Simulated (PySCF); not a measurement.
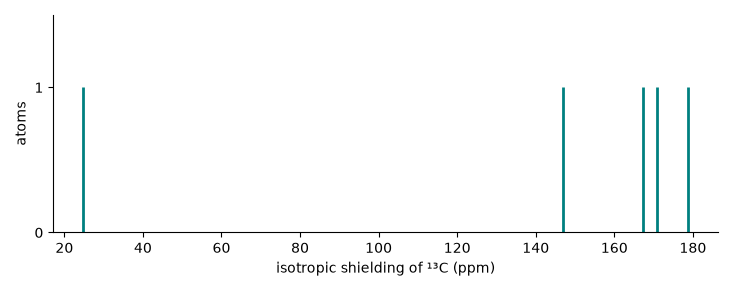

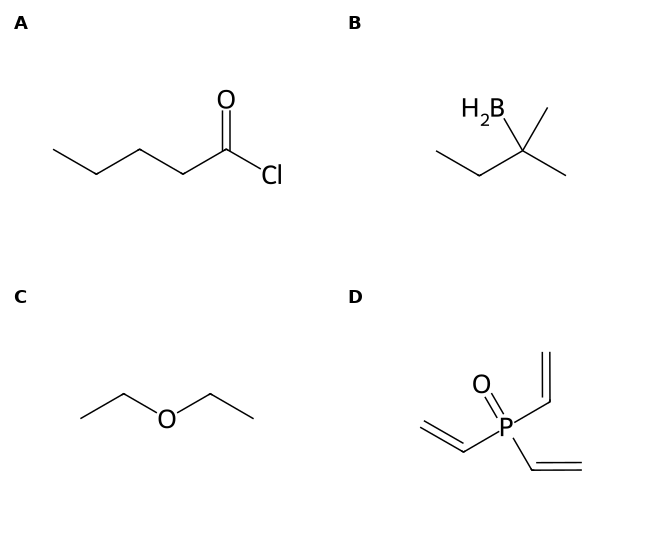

The sticks are computed shieldings of one of the molecules, for one fixed geometry (PBE0-D3(BJ)/def2-SVP) with near-equal lines merged to their mean. Low shielding means a high chemical shift. Method: GIAO PBE0/6-31G* NMR shielding, non-relativistic, gas phase (PySCF 2.14.0).

**Match the spectrum to a structure.**

A, `CCCCC(=O)Cl`. Its 5 C atoms give lines at 24.8, 147.1, 167.2, 171.0, 178.6 ppm.

Timing: 4 timed runs behind this (PBE0/6-31G* NMR shielding) took 8.7 to 20 s of wall time each, on one thread of various Arm Neoverse and Intel Xeon processors. Shared hosts.
